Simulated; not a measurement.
# Short-range order in amorphous Zn₀.₆₇Hg₀.₃₃Se₀.₆₃S₀.₃₇

Amorphous Zn₀.₆₇Hg₀.₃₃Se₀.₆₃S₀.₃₇ at 6.05 g/cm³. The cell comes from a melt at 2500 K, run with the Stillinger–Weber potential of Zhou and co-workers (2013) and cooled to 500 K at 100 K/ps; the structure is a snapshot at 500 K. The density is an input, not a result. g(r) compares the number of pairs at each distance with that of a uniform spread of atoms, here smoothed by 0.05 Å. Other pairs aren't drawn.

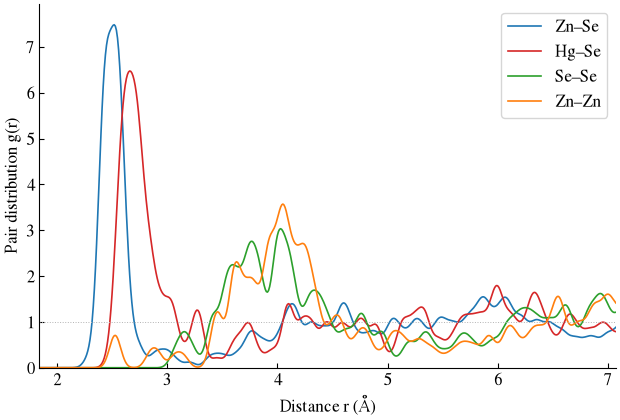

g(r) of Zn–Se peaks at 2.5 Å. Counted to 2.9 Å, a Zn atom has 2.1 Se neighbours on average. Its S neighbours aren't counted here. g(r) of Hg–Se peaks at 2.7 Å. Counted to 3.5 Å, a Hg atom has 3.2 Se neighbours on average, and 0.1 Å less makes that 3.1. Its S neighbours aren't counted here. Beyond 7.1 Å, half the width of the box, the cell's own copies would show.

Unless a measurement is named, the values are calculated.

Cost of the run (SCF, PBE, Zn20Hg10Se19S11, 120 atoms, k-mesh 1×1×1, cutoff 420 eV): 48 s of wall time on 16 threads of Arm Neoverse V2, shared host.
